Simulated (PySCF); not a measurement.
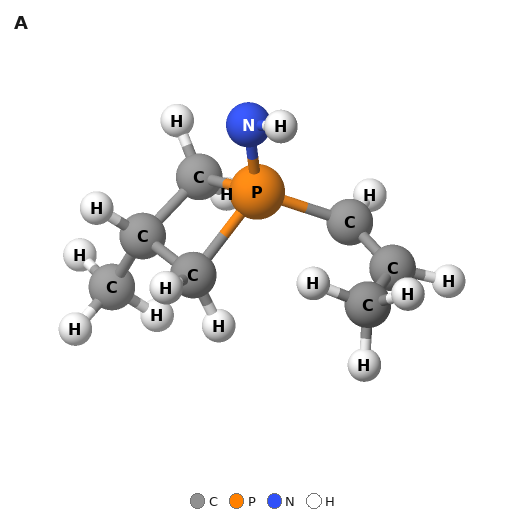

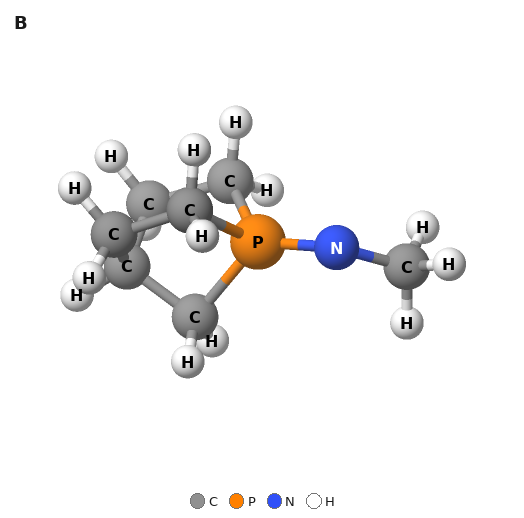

2 stationary structures of one formula. Geometries: GFN2-xTB. Electronic energies: PBE0/pcSseg-1 (PySCF 2.14.0), without zero-point energy. No frequency run is at hand to confirm each as a minimum. Each is one conformer, not always the lowest.

Question: Which structure is the most stable?

Answer: B is lowest; A lies 98.5 kJ/mol above it. A is `C/C=C\[P@]1(=N)C[C@H](C)C1`, B is `CN=[P@]12CC[C@H](CC1)C2`.

The geometry is semi-empirical. Around P such bond lengths and angles can be off by a tenth of an ångström or more and by several degrees, and values that hang on the shape move with them.

Of two timed runs behind this (PBE0/pcSseg-1 NMR shielding; inputs of 23 atoms), the shorter took 2.3 min of wall time and the longer 2.5 min, on one thread (processor not recorded).
